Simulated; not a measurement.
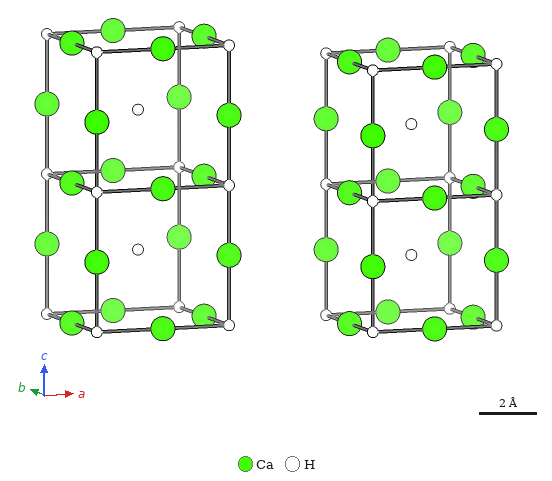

Two geometries of a crystal of Ca3H2 (a generated structure, set up in Pm-3m) (coarse preliminary run), drawn at one scale. One is the start of a relaxation, the other its converged end. The picture is a ball-and-stick view of the cell of the calculation, repeated 1 × 1 × 2 with one cell outlined, seen slightly off an axis.

These are results of DFT PBE, scalar-relativistic, plane waves, PAW, not measurements. (plane-wave cutoff 420 eV; k-point mesh 4 × 4 × 4; occupations gaussian; smearing width 0.1 eV; no spin polarisation; cell and atoms relaxed; force threshold 0.04 eV/Å; at most 70 steps)

### Which geometry has the lower energy?

The left one is the relaxed one. The atoms keep their places relative to the cell (all moves are under 0.005 Å). The volume changes by +22.3 %, with a = b = c 4.658 → 4.981 Å (+6.9 %). Among the contacts that change: Ca–Ca 3.294 → 3.522 Å, Ca–H 2.329 → 2.491 Å. The space group stays Pm-3m (No. 221). After 2 accepted moves (3 points after the start) the energy has fallen by 84.0 meV per atom. All forces vanish by symmetry, so only the cell relaxes. The pressure goes from 6.41 to 0.37 GPa. The SCF was repeated once at an unchanged geometry on a basis and grid sized afresh for the cell, which shifted the energy by 1.6 meV per atom at most.

Run time: the PBE cell relaxation behind this (5 atoms in its input) took 4.1 s of wall time on one thread of Intel Xeon Platinum 8488C (Sapphire Rapids), with a peak memory of 0.48 GiB. Command: `dft run input.yaml --threads 1 --pin off --max-ram 2560MiB --backend cpu --events-out ev --progress --plain --runs-dir out`. The host was shared, so the time is rough. The program was a development build.
